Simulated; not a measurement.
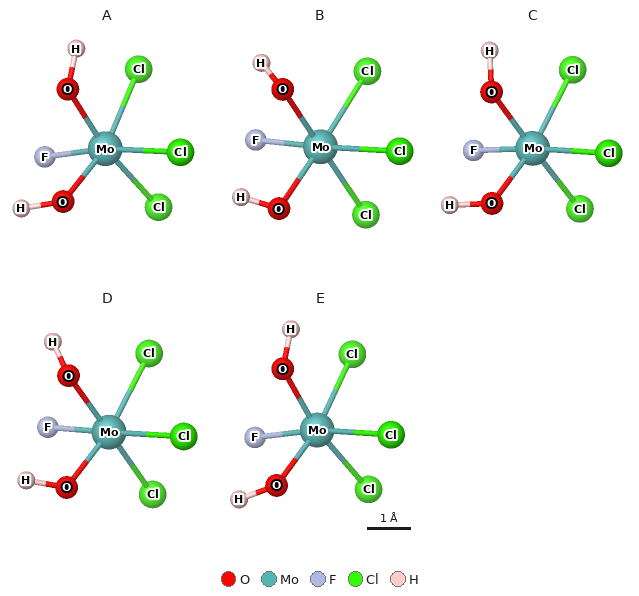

5 geometries from one relaxation of MoH2O2Cl3F (coarse preliminary run), in shuffled order. Style: ball-and-stick. Shown at a tilt.

The start comes from a force field.

Method: RKS PBE-D4/def2-SVP. Settings: force threshold 0.03 eV/Å; at most 200 steps.

Q: Order the frames from highest to lowest energy.

A: B, D, C, A, E. They are steps 0, 3, 5, 8, 14, at +24.6 kcal/mol, +3.41 kcal/mol, +2.47 kcal/mol, +0.74 kcal/mol relative to the last. Over 14 geometry steps the energy falls by 24.6 kcal/mol. Largest force component: 4.2 eV/Å at the start, 0.011 eV/Å at the end. The largest move after the best rigid fit is that of an H atom, 0.81 Å. By element the largest moves are H 0.81 Å, F 0.38 Å, Cl 0.36 Å, O 0.24 Å, Mo 0.11 Å. Near-neighbour distances that change, for instance: Mo–O 2.008 → 1.872 Å, F–Mo 1.995 → 1.889 Å, Cl–Mo 2.393 → 2.300 Å, H–O 1.049 → 0.981 Å. Bond angles that change, for instance: Mo–O–H 102.3° → 120.1°, Mo–O–H 105.8° → 121.9°, O–Mo–Cl 179.5° → 167.2°. Cost: 33 s on 4 threads of Arm Neoverse V2 (shared host).
